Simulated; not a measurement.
C2H8Si···CH4

The calculation's input:

```
crystal:
  periodic: [false, false, false]
  atoms:
    - {symbol: Si, position_ang: [0.437041, -0.432911, -0.528583]}
    - {symbol: C, position_ang: [-1.741324, 1.704828, 2.339157]}
    - {symbol: C, position_ang: [-0.156224, -2.008370, -1.347252]}
    - {symbol: C, position_ang: [2.058252, 0.150766, -1.260182]}
    - {symbol: H, position_ang: [-0.594271, 0.631382, -0.691339]}
    - {symbol: H, position_ang: [-1.005849, 0.943122, 2.595628]}
    - {symbol: H, position_ang: [0.609163, -0.668437, 0.934123]}
    - {symbol: H, position_ang: [-1.256297, 2.498600, 1.771675]}
    - {symbol: H, position_ang: [-2.527777, 1.257455, 1.731949]}
    - {symbol: H, position_ang: [-2.173635, 2.118548, 3.249963]}
    - {symbol: H, position_ang: [0.575241, -2.811240, -1.224054]}
    - {symbol: H, position_ang: [-1.100895, -2.343852, -0.913066]}
    - {symbol: H, position_ang: [-0.312938, -1.856025, -2.418262]}
    - {symbol: H, position_ang: [2.399006, 1.068611, -0.775499]}
    - {symbol: H, position_ang: [1.953053, 0.353278, -2.329179]}
    - {symbol: H, position_ang: [2.837354, -0.605654, -1.135077]}
basis:
  gaussian: {orbitals: def2-TZVPP}
hamiltonian: {xc: pbe0, dispersion: d4}
output: {orbitals: {seedname: orbitals}}
```

Command:

```sh
dft run in.yaml --threads 8 --pin off --events-out ev --progress --plain --max-ram 19148MiB
```

The product side of a reaction path; geometry: PBE0-D4/def2-TZVP.

These are results of RKS PBE0-D4/def2-TZVPP, not measurements.

What will maps of the electron density and electron localisation function show?

Answer. C–Si (1.87 Å): the density is about 0.97 e/Å³ at the midpoint; the ELF peaks at about 0.95 between the atoms, as expected for a shared electron pair.
C–H (1.09 Å): ρ at the midpoint is about 1.9 e/Å³; the ELF climbs to about 1 towards the hydrogen, as it does in any bond to H: an ordinary covalent bond to hydrogen.

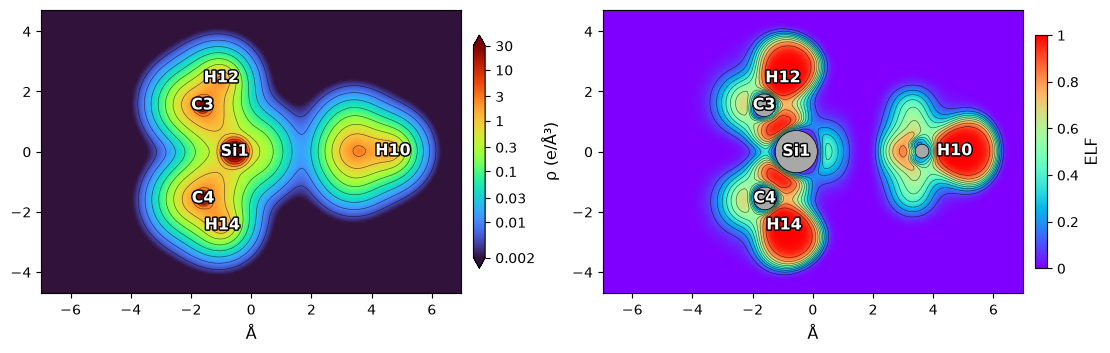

Computed electron density and electron localisation function on the plane of atoms Si1, C3 and H12, in this order. Grey discs cover the atomic cores in the ELF map. 

Cost: the PBE0-D4/def2-TZVPP run behind this (16 atoms in its input) took 1.8 s of wall time on 8 threads of Arm Neoverse V1. The host was shared, and the program was a development build.
